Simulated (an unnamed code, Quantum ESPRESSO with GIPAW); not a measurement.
# What ¹⁷O NMR sees of each atom in Na₆Mg₃Al₆Si₄O₂₃ glass

Aluminosilicate glass of composition Na₆Mg₃Al₆Si₄O₂₃, as a cell of 42 atoms that classical molecular dynamics quenched from the melt and PBE relaxed. Each point is one O atom, with its shielding from a GIPAW calculation (PBE, Quantum ESPRESSO), turned into a shift against liquid water by a line through measured crystals, and its coupling from the field gradient by the unnamed code.

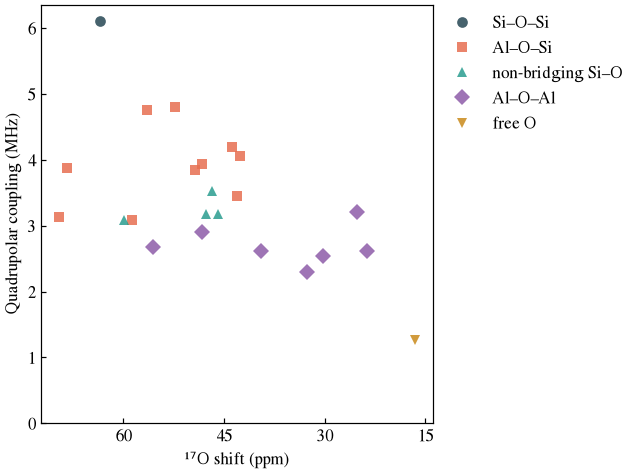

Oxygens in Al–O–Si bridges average 53.3 ppm and oxygens in Al–O–Al bridges 36.4 ppm. They overlap on this axis, so a line's position alone doesn't always tell them apart. Computed so, ¹⁷O couplings come out about 10 to 20 % above those measured in silica. Real glasses cool far more slowly; the model shows how kinds of atom differ, and its counts of them shouldn't be taken over.

Measured cost of this study's runs, whether or not they are used above (PBE, Na6Mg3Al6Si4O23, 42 atoms), on shared hosts:

| program | run | k-mesh | cutoff | hardware | wall time |
| --- | --- | --- | --- | --- | --- |
| unnamed code | cell relaxation | 2×2×2 | 420 eV | 4 threads of Arm Neoverse V1 | 5.3 min |
| unnamed code | SCF and fields at the nuclei | 2×2×2 | 420 eV | 4 threads of Arm Neoverse V1 | 31 s |

Each time is that of one step. Some steps read the files of earlier runs, which need not all be listed here.

[This study's Quantum ESPRESSO runs used a patched development version (8.0dev).]
